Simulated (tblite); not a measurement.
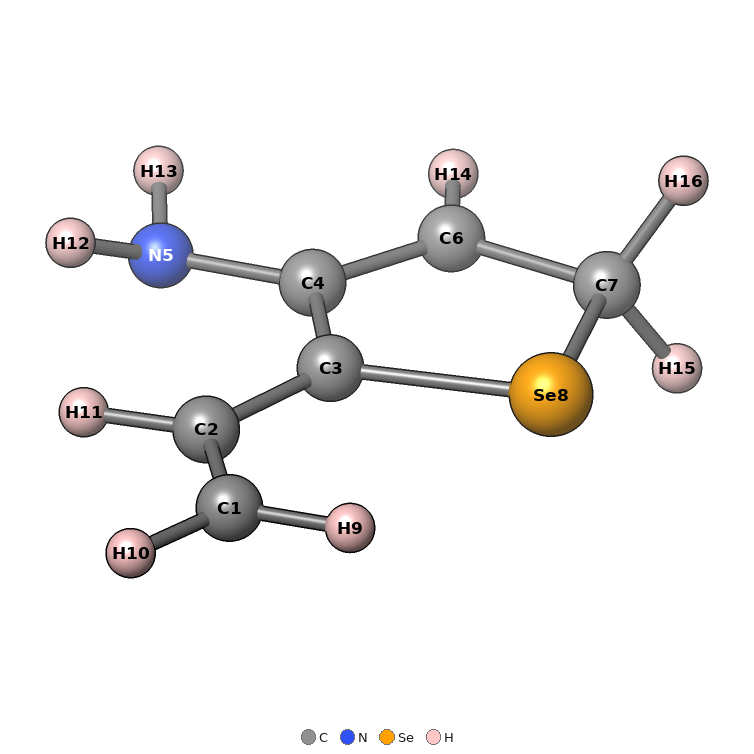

Depth is shown by fading: the farther an atom, the more it takes the colour of the background. State: neutral, doublet. The computed structure is the end point of a GFN2-xTB optimisation. A GFN2-xTB frequency run at this geometry shows a minimum.

**How is the 5-membered ring C3–C4–C6–C7–Se8 puckered?**

It is planar. The Cremer–Pople amplitude Q is 0.03 Å.

**Give the torsion angles round the ring, beginning with the bond from its second to its third atom.**

1°, −2°, 2°, −2°, 1°.

The GFN2-xTB harmonic vibrations run behind this (16 atoms in its input) took 0.61 s on one thread of AMD EPYC 7B13, with a peak memory of 0.18 GiB. The host was shared with other jobs, which can slow a run.
